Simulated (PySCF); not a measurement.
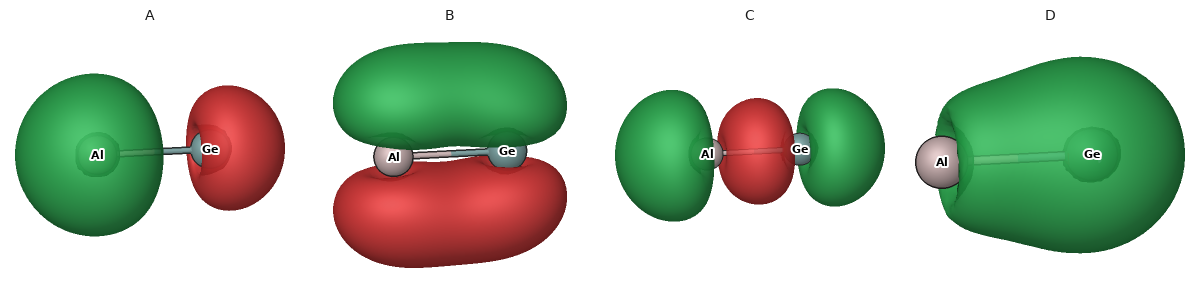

AlGe (quartet). Four frontier β-spin orbitals, each drawn at the value that holds 80 % of its norm (green and red are the two phases), in no order; of a degenerate pair one member is drawn.

Method: PBE0/x2c-SVPall, spin-free X2C-1e, Gaussian nucleus, at a bond length of 2.466 Å (PySCF).

Label each orbital by symmetry, say whether it is occupied, and order them by energy.

Orbital D: σ, occupied in this spin, −12.21 eV; mainly on Ge (80 %).
Orbital A: σ, occupied in this spin, −7.79 eV; mainly on Al (75 %).
Orbital C: σ, empty in this spin, −2.74 eV; shared between the atoms (Al 50 %, Ge 50 %).
Orbital B: π, empty in this spin, −2.64 eV; bonding, with no node between the atoms.
